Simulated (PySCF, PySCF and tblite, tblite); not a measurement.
# C₅H₉O₂S−: a path driven as ring inversion, and NMR exchange

Aim: the barrier and rate of ring inversion in C₅H₉O₂S− (`C[C@H]1C[CH-]S(=O)(=O)C1`), and what it does to NMR lines.

Computed with tblite 0.8.0 (tight binding) and PySCF 2.14.0 (DFT, with response routines of our own); each step states its level. Atoms count from 0 throughout.

## Step 1: The starting structure

17 atoms, charge -1, multiplicity 1; geometry from: force field or distance geometry start.

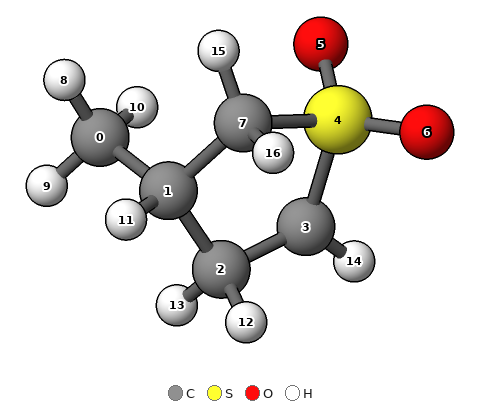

The starting geometry (carbon grey, sulfur yellow, oxygen red, hydrogen white), atoms numbered.

## Step 2: GFN2-xTB relaxation, start minimum

The job: settings as JSON, then the geometry in Å.

```
{"job": {"xc": "GFN2-xTB", "basis": "xTB", "kind": "relax"}, "charge": -1, "multiplicity": 1}
C      1.820000    -0.247100    -0.119800
C      0.580500     0.647400    -0.361200
C     -0.398800    -0.003100    -1.332800
C     -1.281400    -0.900100    -0.549700
S     -1.310900    -0.490900     1.141200
O     -0.661400    -1.532600     1.891700
O     -2.622700     0.013200     1.473300
C     -0.179300     0.905400     0.954500
H      2.497300     0.219000     0.602000
H      2.358400    -0.387100    -1.050300
H      1.541500    -1.236100     0.260900
H      0.942100     1.592600    -0.755700
H     -1.036200     0.774500    -1.790300
H      0.109500    -0.545800    -2.136400
H     -2.014100    -1.578500    -0.946900
H      0.448000     0.976300     1.847300
H     -0.799500     1.805200     0.862200
```

Command:

```bash
> OMP_NUM_THREADS=1 python ens_run.py task.json out
```

One launch serves the whole session.

Output:

```text
step      E/eV     max force
  0    -729.11483    5.769
  1    -729.48091    1.538
  2    -729.57205    1.226
  3    -729.71166    1.118
  4    -729.77350    0.980
  5    -729.83206    0.696
  6    -729.86233    0.566
  7    -729.90437    0.597
  8    -729.92853    0.506
  9    -729.96147    0.528
 10    -729.98649    0.473
 11    -730.00960    0.507
 12    -730.02321    0.326
 13    -730.03067    0.306
 14    -730.03483    0.199
 15    -730.03874    0.236
 16    -730.04198    0.160
 17    -730.04490    0.115
 18    -730.04621    0.111
 19    -730.04777    0.090
 20    -730.04902    0.112
 21    -730.05036    0.114
 22    -730.05158    0.097
 23    -730.05278    0.098
 24    -730.05385    0.082
 25    -730.05485    0.081
 26    -730.05585    0.081
 27    -730.05695    0.097
 28    -730.05831    0.089
 29    -730.05997    0.098
 30    -730.06172    0.103
 31    -730.06320    0.084
 32    -730.06435    0.073
 33    -730.06526    0.065
 34    -730.06591    0.065
 35    -730.06635    0.056
 36    -730.06667    0.038
 37    -730.06698    0.045
 38    -730.06725    0.047
 39    -730.06746    0.045
 40    -730.06762    0.038
 41    -730.06777    0.036
 42    -730.06791    0.028
 43    -730.06803    0.029
 44    -730.06811    0.020
 45    -730.06815    0.022
 46    -730.06819    0.022
 47    -730.06823    0.017
 48    -730.06827    0.016
 49    -730.06829    0.009
 50    -730.06830    0.010
 51    -730.06832    0.012
 52    -730.06834    0.014
 53    -730.06836    0.014
 54    -730.06838    0.011
 55    -730.06840    0.011
 56    -730.06842    0.013
 57    -730.06843    0.010
 58    -730.06845    0.008
 59    -730.06846    0.008
 60    -730.06847    0.009
 61    -730.06849    0.008
 62    -730.06849    0.009
 63    -730.06850    0.008
 64    -730.06851    0.009
 65    -730.06852    0.010
 66    -730.06853    0.008
 67    -730.06855    0.010
 68    -730.06856    0.010
 69    -730.06857    0.008
 70    -730.06859    0.008
 71    -730.06860    0.008
 72    -730.06861    0.008
 73    -730.06861    0.006
 74    -730.06862    0.004
 75    -730.06862    0.003
 76    -730.06862    0.002
```

Hardware: 1 thread of Arm Neoverse V1, shared host.

Relaxing gained 0.954 eV and moved the atoms by 0.18 Å on average (rms).

## Step 3: Relaxed scan, ring torsion 4 driven

The job: settings as JSON, then the geometry in Å.

```
{"job": {"xc": "GFN2-xTB", "basis": "xTB", "coordinate": [["t", [4, 7, 1, 2], 1.0]], "kind": "drive"}, "charge": -1, "multiplicity": 1}
C      1.758518    -0.281277    -0.088637
C      0.603104     0.674689    -0.367969
C     -0.417009     0.018831    -1.309772
C     -0.971754    -1.207138    -0.595318
S     -1.244910    -0.562111     1.019166
O     -0.666564    -1.414880     2.061329
O     -2.592847    -0.085115     1.381945
C     -0.151086     0.950725     0.914708
H      2.494234     0.180457     0.570713
H      2.251890    -0.572317    -1.015068
H      1.351759    -1.168399     0.388558
H      0.991342     1.604475    -0.816166
H     -1.173747     0.783260    -1.581801
H      0.074088    -0.283767    -2.243948
H     -1.975374    -1.446880    -0.975211
H      0.471819     1.008628     1.801911
H     -0.810459     1.812848     0.845648
```

Output:

```text
point  coordinate     E/eV
  0     22.600     -730.05694
  1      7.800     -730.02999
  2     -7.200     -729.99452
  3    -22.300     -729.96582
  4    -37.400     -729.95503
```

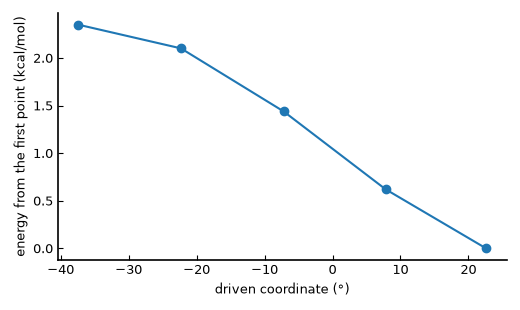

Energy along the scan.

## Step 4: Relaxed scan, ring torsion 1 driven

The job: settings as JSON, then the geometry in Å.

```
{"job": {"xc": "GFN2-xTB", "basis": "xTB", "coordinate": [["t", [1, 2, 3, 4], 1.0]], "kind": "drive"}, "charge": -1, "multiplicity": 1}
C      1.944129     0.540516    -0.517629
C      0.443507     0.451650    -0.245635
C     -0.233484    -0.661426    -1.074883
C     -1.412805    -1.272354    -0.315951
S     -1.701707    -0.141498     0.972036
O     -2.235082    -0.780942     2.177111
O     -2.309271     1.183584     0.727100
C      0.101167     0.206525     1.206429
H      2.392052     1.358484     0.047309
H      2.132720     0.710524    -1.577738
H      2.434109    -0.387627    -0.225701
H     -0.024042     1.405764    -0.516781
H     -0.497751    -0.252887    -2.064751
H      0.506450    -1.457117    -1.261625
H     -2.316405    -1.314630    -0.934423
H      0.563346    -0.690643     1.607893
H      0.260424     1.064287     1.853368
```

Output:

```text
point  coordinate     E/eV
  0     -0.500     -729.96018
  1    -15.500     -730.01248
  2    -30.300     -730.11029
  3    -44.200     -730.17749
```

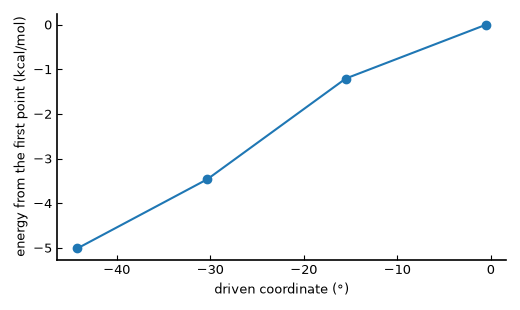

Energy along the scan.

## Step 5: Nudged elastic band, leg 1

The job: settings as JSON, then the geometry in Å.

```
{"job": {"xc": "GFN2-xTB", "basis": "xTB", "kind": "neb"}, "charge": -1, "multiplicity": 1}
C      1.758518    -0.281277    -0.088637
C      0.603104     0.674689    -0.367969
C     -0.417009     0.018831    -1.309772
C     -0.971754    -1.207138    -0.595318
S     -1.244910    -0.562111     1.019166
O     -0.666564    -1.414880     2.061329
O     -2.592847    -0.085115     1.381945
C     -0.151086     0.950725     0.914708
H      2.494234     0.180457     0.570713
H      2.251890    -0.572317    -1.015068
H      1.351759    -1.168399     0.388558
H      0.991342     1.604475    -0.816166
H     -1.173747     0.783260    -1.581801
H      0.074088    -0.283767    -2.243948
H     -1.975374    -1.446880    -0.975211
H      0.471819     1.008628     1.801911
H     -0.810459     1.812848     0.845648
```

Output:

```text
image   E - E0 / eV
  0       0.0000
  1       0.0180
  2       0.0380
  3       0.0720
  4       0.1019
  5       0.1170
  6       0.1151
```

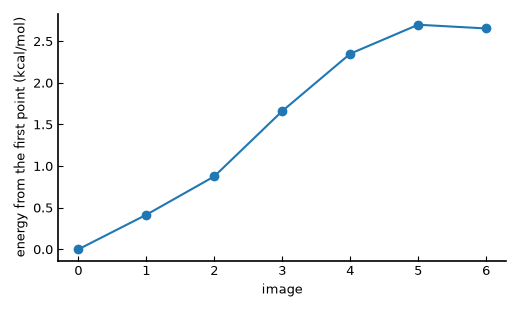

Energy along the band.

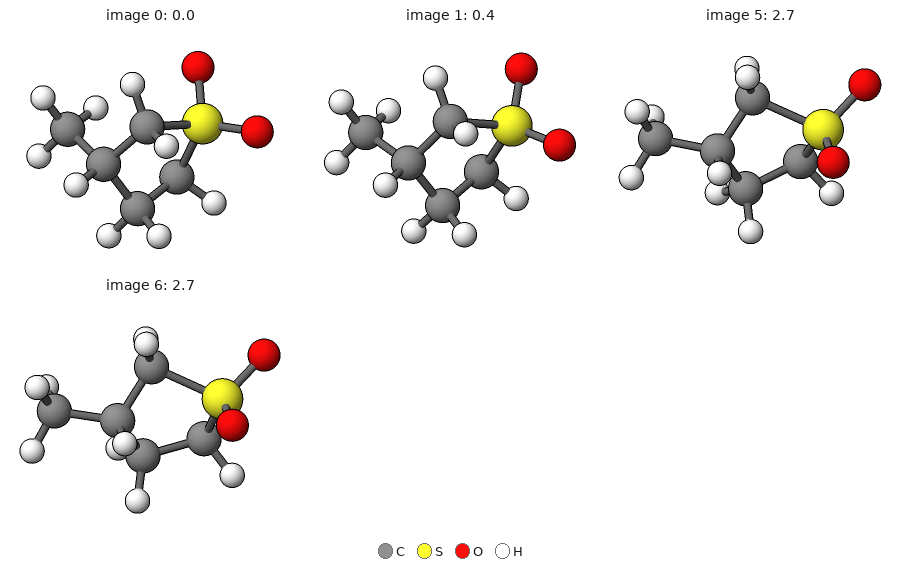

Images along the band, with energies in kcal/mol.

## Step 6: Saddle search, leg 1

The job: settings as JSON, then the geometry in Å.

```
{"job": {"xc": "GFN2-xTB", "basis": "xTB", "kind": "saddle"}, "charge": -1, "multiplicity": 1}
C      1.981736     0.381225    -0.468350
C      0.474649     0.482448    -0.236540
C     -0.325236    -0.520708    -1.110357
C     -1.290908    -1.304333    -0.230443
S     -1.706356    -0.110096     0.955387
O     -2.265660    -0.670487     2.189057
O     -2.316542     1.183628     0.582576
C      0.084383     0.270128     1.212092
H      2.515152     1.091469     0.165137
H      2.225278     0.599567    -1.508553
H      2.330497    -0.623316    -0.233417
H      0.151662     1.496036    -0.501885
H     -0.812547     0.044069    -1.926184
H      0.366753    -1.227920    -1.589793
H     -2.188838    -1.604688    -0.782214
H      0.526037    -0.625324     1.639308
H      0.249939     1.138304     1.844178
```

Output:

```text
step      E/eV     max force
  0    -729.95161   0.0447
  1    -729.95541   0.0536
  2    -729.95527   0.0520
  3    -729.95515   0.0279
  4    -729.95484   0.0500
  5    -729.95457   0.0619
  6    -729.95451   0.0214
  7    -729.95410   0.0338
  8    -729.95368   0.0388
  9    -729.95330   0.0510
 10    -729.95308   0.0581
 11    -729.95349   0.0504
 12    -729.95335   0.0247
 13    -729.95333   0.0117
 14    -729.95333   0.0045
 15    -729.95333   0.0000
lowest wavenumbers (cm-1): -63.2 102.2 212.2 232.2 271.5 290.0
```

Point group C1; 1 imaginary mode, 63i cm⁻¹, carried by C3, C2, H14, H12. It was not shown to link both ends.

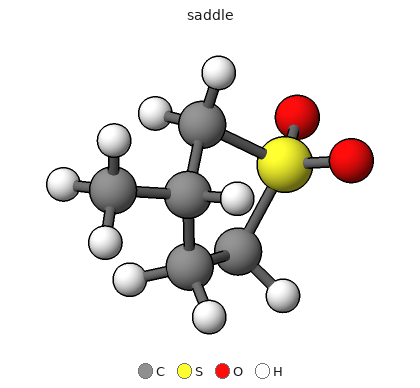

The saddle point.

## Step 7: Saddle search, leg 1

The job: settings as JSON, then the geometry in Å.

```
{"job": {"xc": "GFN2-xTB", "basis": "xTB", "kind": "saddle"}, "charge": -1, "multiplicity": 1}
C      1.976058     0.404416    -0.476029
C      0.468224     0.480598    -0.236982
C     -0.308371    -0.539120    -1.109906
C     -1.322769    -1.290460    -0.256512
S     -1.705467    -0.125911     0.968569
O     -2.246176    -0.728347     2.189800
O     -2.330625     1.175323     0.652105
C      0.087104     0.263100     1.213181
H      2.504342     1.135063     0.137150
H      2.209551     0.602959    -1.522053
H      2.344611    -0.588162    -0.221314
H      0.118541     1.484847    -0.503117
H     -0.746581     0.001123    -1.968980
H      0.399601    -1.266178    -1.534243
H     -2.230868    -1.529423    -0.820397
H      0.548435    -0.618523     1.648976
H      0.234388     1.138696     1.839750
```

Output:

```text
step      E/eV     max force
  0    -729.95503   0.0322
  1    -729.95495   0.0607
  2    -729.95481   0.0424
  3    -729.95458   0.0367
  4    -729.95424   0.0372
  5    -729.95380   0.0512
  6    -729.95362   0.0252
  7    -729.95326   0.0485
  8    -729.95318   0.0558
  9    -729.95344   0.0403
 10    -729.95326   0.0582
 11    -729.95331   0.0293
 12    -729.95333   0.0058
 13    -729.95333   0.0014
lowest wavenumbers (cm-1): -64.3 102.2 212.1 232.2 271.4 289.9
```

Point group C1; 1 imaginary mode, 64i cm⁻¹, carried by C3, C2, H14, H12. It was not shown to link both ends.

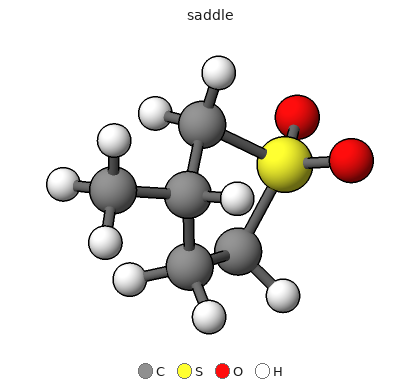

The saddle point.

## Step 8: Nudged elastic band, leg 2

The job: settings as JSON, then the geometry in Å.

```
{"job": {"xc": "GFN2-xTB", "basis": "xTB", "kind": "neb"}, "charge": -1, "multiplicity": 1}
C      1.944129     0.540516    -0.517629
C      0.443507     0.451650    -0.245635
C     -0.233484    -0.661426    -1.074883
C     -1.412805    -1.272354    -0.315951
S     -1.701707    -0.141498     0.972036
O     -2.235082    -0.780942     2.177111
O     -2.309271     1.183584     0.727100
C      0.101167     0.206525     1.206429
H      2.392052     1.358484     0.047309
H      2.132720     0.710524    -1.577738
H      2.434109    -0.387627    -0.225701
H     -0.024042     1.405764    -0.516781
H     -0.497751    -0.252887    -2.064751
H      0.506450    -1.457117    -1.261625
H     -2.316405    -1.314630    -0.934423
H      0.563346    -0.690643     1.607893
H      0.260424     1.064287     1.853368
```

Output:

```text
image   E - E0 / eV
  0       0.0000
  1      -0.0060
  2      -0.0500
  3      -0.1130
  4      -0.1688
  5      -0.2127
  6      -0.2262
```

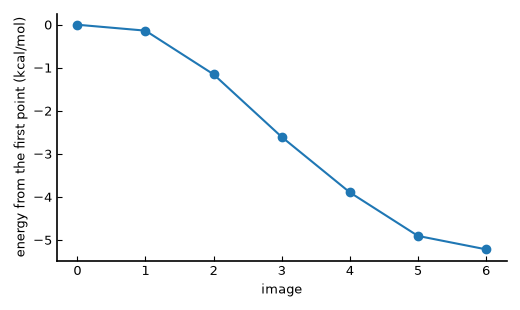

Energy along the band.

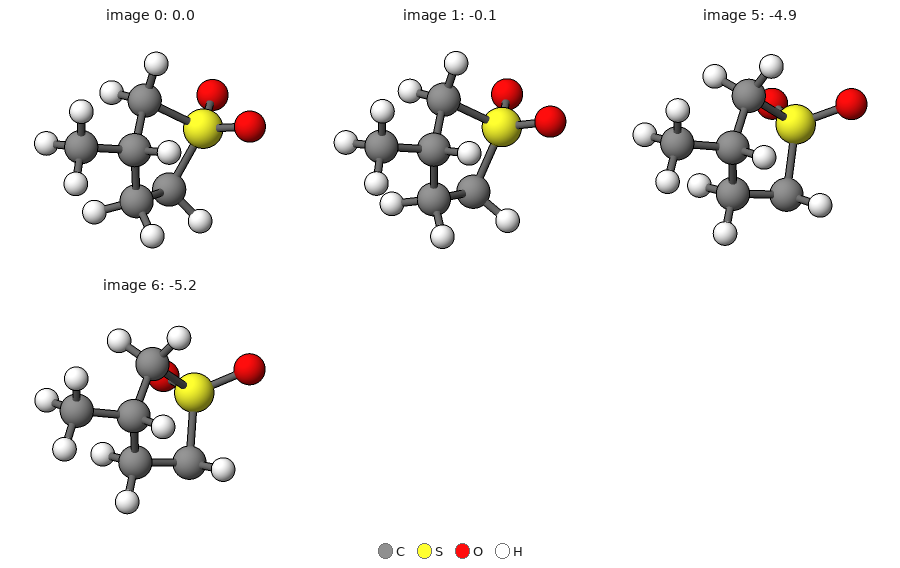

Images along the band, with energies in kcal/mol.

## Step 9: Saddle search, leg 2

The job: settings as JSON, then the geometry in Å.

```
{"job": {"xc": "GFN2-xTB", "basis": "xTB", "kind": "saddle"}, "charge": -1, "multiplicity": 1}
C      1.928716     0.569517    -0.532277
C      0.432698     0.442195    -0.249354
C     -0.209639    -0.721925    -1.031366
C     -1.517820    -1.203982    -0.395572
S     -1.699944    -0.167306     1.000863
O     -2.162010    -0.884550     2.191297
O     -2.356919     1.146313     0.856299
C      0.106912     0.209136     1.206141
H      2.359586     1.400535     0.027011
H      2.107353     0.738528    -1.594225
H      2.443678    -0.344899    -0.238985
H     -0.069497     1.372740    -0.541650
H     -0.337310    -0.422498    -2.081721
H      0.508374    -1.559511    -1.034012
H     -2.374339    -0.976963    -1.042971
H      0.593275    -0.672564     1.614437
H      0.246885     1.075234     1.846086
```

Output:

```text
step      E/eV     max force
  0    -729.95951   0.0314
  1    -729.95535   0.0766
  2    -729.95768   0.0342
  3    -729.95616   0.0227
  4    -729.95458   0.0448
  5    -729.95364   0.0547
  6    -729.95334   0.0337
  7    -729.95326   0.0454
  8    -729.95333   0.0083
  9    -729.95332   0.0102
 10    -729.95333   0.0024
lowest wavenumbers (cm-1): -62.9 102.3 212.2 232.2 271.5 290.0
```

Hardware: 1 thread of Arm Neoverse V1, shared host.

Point group C1; 1 imaginary mode, 63i cm⁻¹, carried by C3, C2, H14, H12. It was not shown to link both ends.

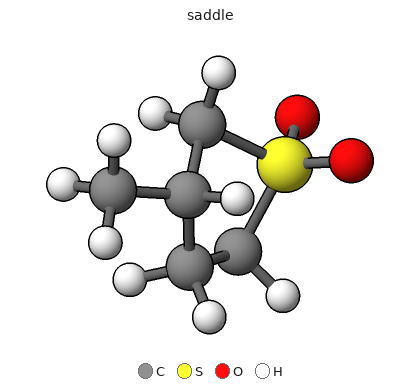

The saddle point.

## Step 10: Saddle search, leg 2

The job: settings as JSON, then the geometry in Å.

```
{"job": {"xc": "GFN2-xTB", "basis": "xTB", "kind": "saddle"}, "charge": -1, "multiplicity": 1}
C      1.928821     0.571369    -0.532114
C      0.432685     0.440504    -0.251916
C     -0.209166    -0.725125    -1.031608
C     -1.521086    -1.203838    -0.398718
S     -1.701849    -0.167691     1.001728
O     -2.158158    -0.887681     2.192981
O     -2.360411     1.145503     0.861403
C      0.105750     0.208325     1.203594
H      2.355463     1.402760     0.029867
H      2.110228     0.745611    -1.592914
H      2.446399    -0.341965    -0.239064
H     -0.071183     1.368881    -0.549238
H     -0.331336    -0.438853    -2.085700
H      0.509414    -1.562278    -1.021266
H     -2.375602    -0.954178    -1.043219
H      0.590438    -0.674339     1.612305
H      0.249592     1.072995     1.843881
```

Output:

```text
step      E/eV     max force
  0    -729.96018   0.0931
  1    -729.95594   0.0886
  2    -729.95278   0.1767
  3    -729.95504   0.0335
  4    -729.95393   0.0482
  5    -729.95335   0.0525
  6    -729.95328   0.0328
  7    -729.95334   0.0058
  8    -729.95333   0.0024
lowest wavenumbers (cm-1): -63.7 102.1 212.3 232.3 271.5 289.9
```

Point group C1; 1 imaginary mode, 64i cm⁻¹, carried by C3, C2, H14, H12. It was not shown to link both ends.

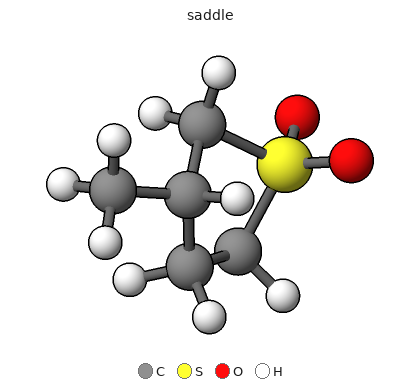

The saddle point.

## Step 11: Shieldings, start: CAM-B3LYP/pcSseg-1

The job: settings as JSON, then the geometry in Å.

```
{"job": {"kind": "nmr", "xc": "CAM-B3LYP", "basis": "pcSseg-1", "pop": false}, "charge": -1, "multiplicity": 1}
C      1.758518    -0.281277    -0.088637
C      0.603104     0.674689    -0.367969
C     -0.417009     0.018831    -1.309772
C     -0.971754    -1.207138    -0.595318
S     -1.244910    -0.562111     1.019166
O     -0.666564    -1.414880     2.061329
O     -2.592847    -0.085115     1.381945
C     -0.151086     0.950725     0.914708
H      2.494234     0.180457     0.570713
H      2.251890    -0.572317    -1.015068
H      1.351759    -1.168399     0.388558
H      0.991342     1.604475    -0.816166
H     -1.173747     0.783260    -1.581801
H      0.074088    -0.283767    -2.243948
H     -1.975374    -1.446880    -0.975211
H      0.471819     1.008628     1.801911
H     -0.810459     1.812848     0.845648
```

Output:

```text
coarse grid: 14808 points
cycle   1  E = -743.9279912569  dE =  1.892e+00  |g| = 1.228e+00  |ddm| = 3.868e+00
cycle   2  E = -743.6778314938  dE =  2.502e-01  |g| = 1.755e+00  |ddm| = 2.652e+00
cycle   3  E = -744.2097110416  dE = -5.319e-01  |g| = 1.716e-01  |ddm| = 1.591e+00
cycle   4  E = -744.2161004705  dE = -6.389e-03  |g| = 6.033e-02  |ddm| = 2.347e-01
cycle   5  E = -744.2169785452  dE = -8.781e-04  |g| = 1.076e-02  |ddm| = 7.631e-02
cycle   6  E = -744.2170061700  dE = -2.762e-05  |g| = 4.294e-03  |ddm| = 1.801e-02
cycle   7  E = -744.2170112147  dE = -5.045e-06  |g| = 9.264e-04  |ddm| = 7.820e-03
final grid: 138552 points
cycle   8  E = -744.3037608702  dE = -3.046e-05  |g| = 4.416e-03  |ddm| = 1.915e-02
cycle   9  E = -744.3037588261  dE =  2.044e-06  |g| = 5.559e-03  |ddm| = 8.533e-03
cycle  10  E = -744.3037653303  dE = -6.504e-06  |g| = 7.110e-04  |ddm| = 4.847e-03
cycle  11  E = -744.3037654152  dE = -8.490e-08  |g| = 2.139e-04  |ddm| = 6.798e-04
cycle  12  E = -744.3037654261  dE = -1.092e-08  |g| = 4.828e-05  |ddm| = 3.385e-04
cycle  13  E = -744.3037654267  dE = -6.464e-10  |g| = 2.324e-05  |ddm| = 1.014e-04
converged SCF energy = -744.3037654267

GIAO shielding tensors (ppm)
atom      isotropic    diamagn.    paramagn.     s11        s22        s33       span
  0 C      160.590     246.870     -86.281    135.361    161.622    184.785     49.424
  1 C      148.723     246.270     -97.547    137.751    146.304    162.114     24.363
  2 C      137.415     246.896    -109.481    124.038    140.617    147.590     23.552
  3 C      125.201     253.862    -128.662     55.419    128.926    191.258    135.839
  4 S       79.779    1048.328    -968.549    -31.272    116.306    154.303    185.576
  5 O       70.263     402.100    -331.837     14.375     56.069    140.346    125.971
  6 O      109.171     400.266    -291.095     64.865     88.806    173.843    108.977
  7 C      111.734     254.853    -143.119     86.418     99.484    149.300     62.881
  8 H       31.364      31.072       0.292     27.287     29.483     37.322     10.036
  9 H       31.205      30.831       0.373     26.707     28.997     37.910     11.203
 10 H       27.675      29.940      -2.265     21.956     29.726     31.342      9.386
 11 H       29.837      32.246      -2.409     25.708     27.600     36.204     10.496
 12 H       28.656      31.995      -3.339     24.386     27.009     34.574     10.188
 13 H       29.428      31.722      -2.294     26.325     26.845     35.114      8.789
 14 H       30.695      31.327      -0.632     27.185     30.411     34.488      7.302
 15 H       29.750      32.846      -3.096     27.740     29.402     32.107      4.367
 16 H       29.459      32.967      -3.508     26.789     28.572     33.015      6.226
```

Wall time 36 s (1 thread of Arm Neoverse V1, shared host); peak memory 0.97 GiB.

In short: HOMO -1.48 eV, LUMO 5.72 eV.

(Part 1 of 2 ends here.)
